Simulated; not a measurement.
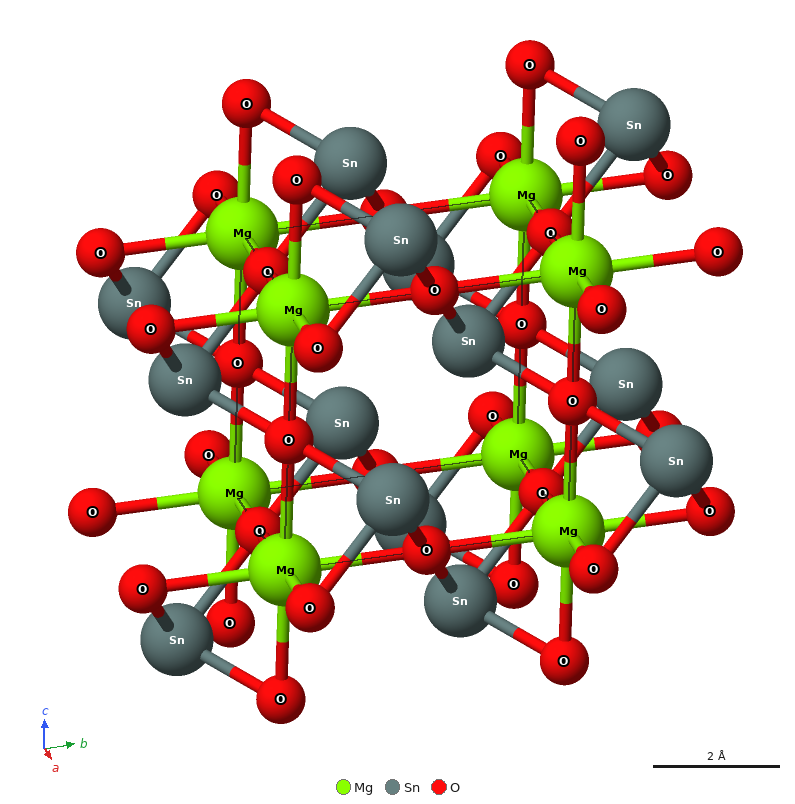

An orthographic ball-and-stick view of the structure, slightly off an axis. One simulation cell is outlined, and atoms on its boundary appear in each equivalent place. The first bonded neighbours in the surrounding cells are also shown.

The calculation's input:
```yaml
crystal:
  lattice:
    - [2.9506168406, 1.7035394272, 3.0207815399]
    - [-2.9506168406, 1.7035394272, 3.0207815399]
    - [0.0, -3.4070788544, 3.0207815399]
  atoms:
    - { symbol: Mg, position: [0.0, 0.0, 0.0] }
    - { symbol: Sn, position: [0.6844102443, 0.6844102443, 0.6844102443] }
    - { symbol: Sn, position: [0.3155897557, 0.3155897557, 0.3155897557] }
    - { symbol: O, position: [0.0, 0.5, 0.0] }
    - { symbol: O, position: [0.5, 0.0, 0.0] }
    - { symbol: O, position: [0.0, 0.0, 0.5] }
basis:
  ecutwfc: 420
kpoints:
  mp_grid: { grid: [12, 12, 12] }
  band_path:
    path:
      - [[0.0, 0.0, 0.0], [0.5, 0.5, 0.5], [0.62131448, 0.37868552, 0.5]]
      - [[0.5, -0.37868552, 0.37868552], [0.5, 0.0, 0.0], [0.0, 0.0, 0.0], [0.43934276, -0.43934276, 0.0]]
      - [[0.56065724, 0.0, 0.43934276], [0.5, 0.0, 0.5], [0.0, 0.0, 0.0]]
    npoints: 14
hamiltonian:
  xc: pbe
scf:
  occupations: { method: gaussian, width: 0.02 }
  n_extra_bands: 15
output:
  forces: true
  stress: true
  eigenvalues: true
  populations: true
  dos: { projected: true, de: 0.02, nscf_kmesh: { grid: [18, 18, 18] } }
  bader: true
  write_density: true
  write_potential: true
  elf: true
  volumetric_format: npy
```
Run as:
```sh
dft run input.yaml --threads 1 --pin off --max-ram 2560MiB --backend cpu --events-out ev --progress --plain --runs-dir out
```

Electronic-structure method: unnamed code, DFT PBE, scalar-relativistic, plane waves, PAW. Parameters: an energy cutoff of 420 eV, k-points on a 12×12×12 grid, Gaussian smearing of 0.02 eV, no spin polarisation.

Question: What are the atomic charges by Bader's partition?

Answer: Mg +1.73 e; Sn +1.25 e; O -1.41 e.

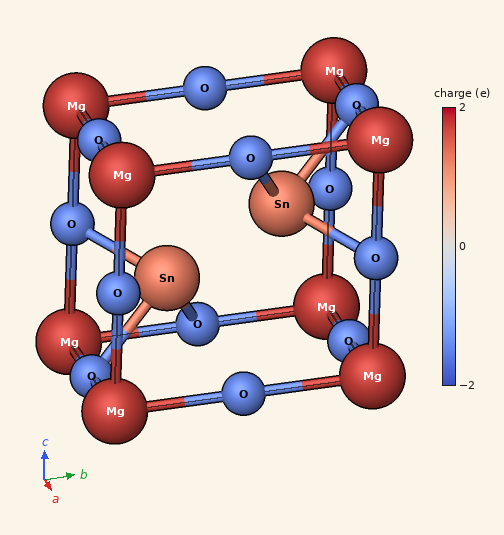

The atoms coloured by those charges.

The starting point was a structure type filled with these elements by a generator (whether the compound takes this form wasn't checked). Earlier steps of the study may have refined or changed the cell and positions. A calculation with the program used it as input.

Cost: the PBE single point behind this (6 atoms in its input) took 3.3 min (wall time) on one thread of Arm Neoverse V1, with a peak memory of 1.3 GiB. The host was shared with other jobs. The program was a development build.
